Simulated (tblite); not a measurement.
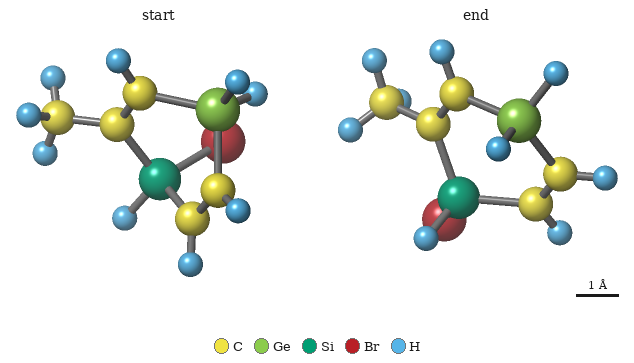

The structure of C5H9BrGeSi before (left) and after (right) a relaxation, at one scale.

Style: ball-and-stick. Shown at a tilt.

Method: GFN2-xTB geometry optimisation, gas phase (tblite 0.8.0). 

What changed between the two?

After 177 geometry steps the energy has fallen by 0.438 eV. The atom that moves furthest after the best rigid fit is the Br atom (2.97 Å). Largest moves by element: Br 2.97 Å, H 2.41 Å, C 0.94 Å, Ge 0.85 Å, Si 0.81 Å. Some distances before and after: Br–Ge 3.600 → 5.377 Å, Ge–Si 3.038 → 3.310 Å, Ge–H 1.556 → 1.507 Å, C–Si 1.844 → 1.887 Å. Among the angles between lasting bonds that change: C–C–Ge 114.9° → 123.2°, Ge–C–C 115.1° → 121.5°, C–Si–C 105.8° → 111.7°. Among other motions, torsion angles change about C–Si by about 80°, C–Ge by about 80°, C–Si by about 80°.

The GFN2-xTB geometry optimisation behind this (17 atoms in its input) took 2 s of wall time on one thread of Arm Neoverse V1, with a peak memory of 0.18 GiB. The host was shared, so the time is rough.
